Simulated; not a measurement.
# Run report: Cd, atomic calculation

System: a free Cd atom in the configuration [Kr] 4d9 5s2 5p1.
Method: scalar-relativistic Kohn-Sham, PBEsol, spin-unpolarised, spherical densities, finite nucleus (the in-house radial solver).

## The input
```
Z 48
configuration [Kr] 4d9 5s2 5p1
relativity scalar-relativistic
functional pbe_sol,pbe_sol
spin unpolarised
nucleus finite rms 4.6087 fm
c 137.035999084
```

Energies in input and log are in hartree, lengths in bohr (the nuclear radius in fm).

Hardware: 1 CPU thread, shared host.

## Output
```
1s      1   2.0000        -974.47070315
2s      1   2.0000        -144.90755972
2p      1   6.0000        -130.07923748
3s      1   2.0000         -27.20782916
3p      1   6.0000         -22.34381920
3d      1  10.0000         -14.72526913
4s      1   2.0000          -4.12805438
4p      1   6.0000          -2.69086794
4d      1   9.0000          -0.63327337
5s      1   2.0000          -0.29556567
5p      1   1.0000          -0.09287295
Etot -5591.460007625546
Ekin 5817.691676497012
Encl -13511.127920167364
Eh 2253.298933007398
Exc -151.3226969625914
err 2.8657519586156065e-09
it 14
```

## Orbitals

| orbital | occupation | energy (eV) | ⟨r⟩ (bohr) | outer maximum (bohr) |
| --- | --- | --- | --- | --- |
| 1s | 2 | −26516.7 | 0.03041 | 0.0197 |
| 2s | 2 | −3943.1 | 0.1317 | 0.111 |
| 2p | 6 | −3539.6 | 0.1149 | 0.0890 |
| 3s | 2 | −740.363 | 0.3586 | 0.324 |
| 3p | 6 | −608.006 | 0.3573 | 0.317 |
| 3d | 10 | −400.695 | 0.3348 | 0.266 |
| 4s | 2 | −112.330 | 0.8759 | 0.794 |
| 4p | 6 | −73.222 | 0.9539 | 0.843 |
| 4d | 9 | −17.232 | 1.236 | 0.971 |
| 5s | 2 | −8.043 | 2.664 | 2.21 |
| 5p | 1 | −2.527 | 3.750 | 2.91 |

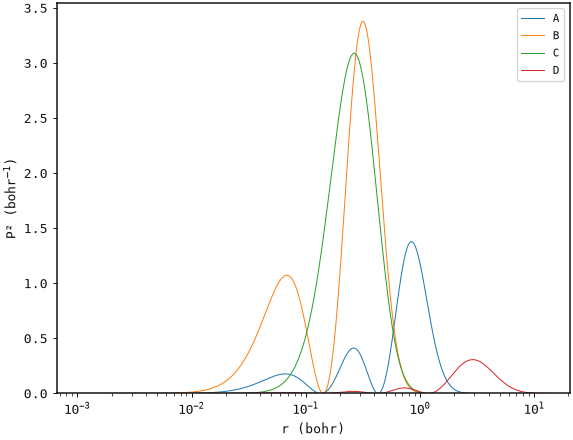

**Figure 1.** The radial probability densities P² of 3d, 4p, 5p and 3p. A is 4p; B is 3p; C is 3d; D is 5p. 3d: outer maximum at 0.266 bohr, ⟨r⟩ = 0.335 bohr, 0 nodes, eigenvalue −400.7 eV; 3p: outer maximum at 0.317 bohr, ⟨r⟩ = 0.357 bohr, 1 node, eigenvalue −608.0 eV; 4p: outer maximum at 0.843 bohr, ⟨r⟩ = 0.954 bohr, 2 nodes, eigenvalue −73.2 eV; 5p: outer maximum at 2.91 bohr, ⟨r⟩ = 3.75 bohr, 3 nodes, eigenvalue −2.53 eV.

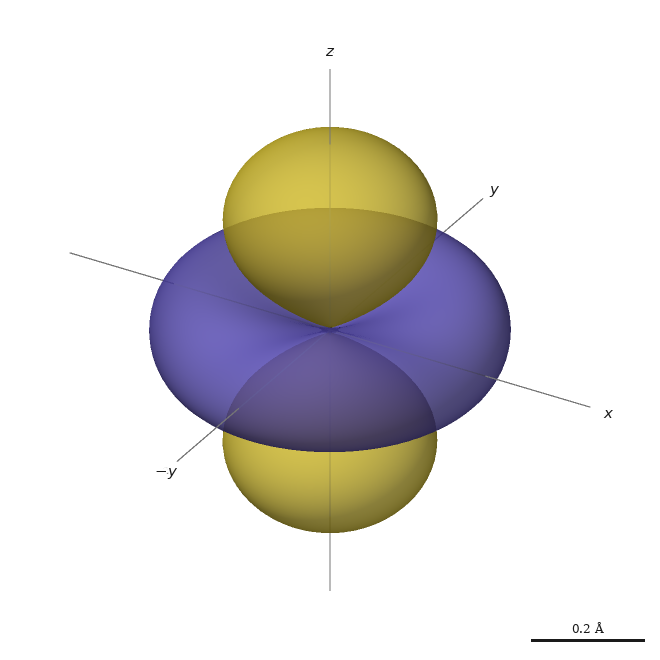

**Figure 2.** One occupied orbital is shown. The surface of constant |ψ| that holds about 95 % of the electron is drawn, yellow where ψ is positive and blue where it is negative. The radial function comes from the spherical calculation and is multiplied by a real spherical harmonic; the overall sign is chosen so that the largest lobe of P(r) is positive; at the scalar-relativistic level it is the large component. It is 3d(z²). It has two nodal cones about z and no radial node. The maximum of P² lies at 0.266 bohr, ⟨r⟩ = 0.335 bohr, 90 % of the charge lies within 0.529 bohr, and the eigenvalue is −400.7 eV, with 10 electrons in the shell.

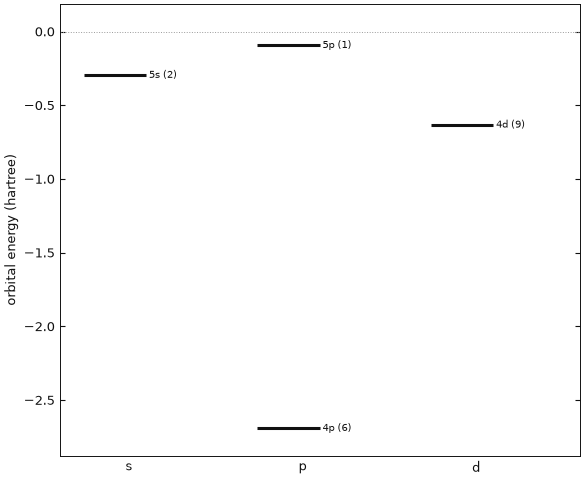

**Figure 3.** The outer levels are drawn by angular momentum (occupations in brackets). The highest occupied level is 5p at −0.0929 hartree. The highest 3 occupied levels, from the top down, are 5p (−0.0929 hartree), 5s (−0.296 hartree), 4d (−0.633 hartree). The open 4d shell lies under a filled one.

## Key numbers

- outcome: converged
- total energy: −5591.4600 hartree
- kinetic energy: 5817.6917 hartree
- electron–nucleus energy: −13511.1279 hartree
- Hartree energy: 2253.2989 hartree
- exchange–correlation energy: −151.322697 hartree
- radius at density 0.001 e/bohr³: 4.67 bohr
- SCF iterations: 14

Cost: the run behind this took 0.11 s on one thread (processor not recorded).
